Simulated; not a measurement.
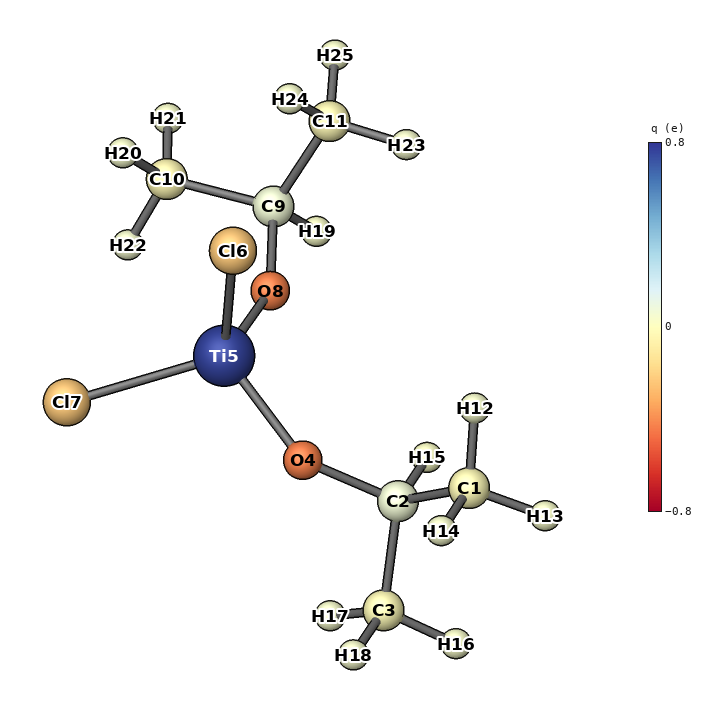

Atoms are coloured by their Mulliken charges. Charge 0, singlet. The geometry was computed by an optimisation with PBE-D4/def2-SVP. No frequency run is at hand to confirm it as a minimum. Level of theory: RKS PBE-D4/def2-SVP.

### Which atom carries the highest charge (most positive or least negative)?

Ti5 (0.76 e).

### And the lowest?

O4 (−0.43 e).

List the Mulliken charges.

```tsv
atom	value (e)
C1	−0.02
C2	0.06
C3	−0.02
O4	−0.43
Ti5	0.76
Cl6	−0.23
Cl7	−0.23
O8	−0.42
C9	0.07
C10	−0.03
C11	−0.03
H12	0.04
H13	0.03
H14	0.04
H15	0.02
H16	0.03
H17	0.04
H18	0.04
H19	0.03
H20	0.04
H21	0.03
H22	0.05
H23	0.04
H24	0.04
H25	0.03
```

Mulliken values depend strongly on the basis set and can even reverse the polarity of a bond.

Timing: the run behind this (25 atoms in its input) took 61 s of wall time on one NVIDIA H100 GPU, with 11 threads of AMD EPYC 7R13. The host was shared, and the program was a development build.
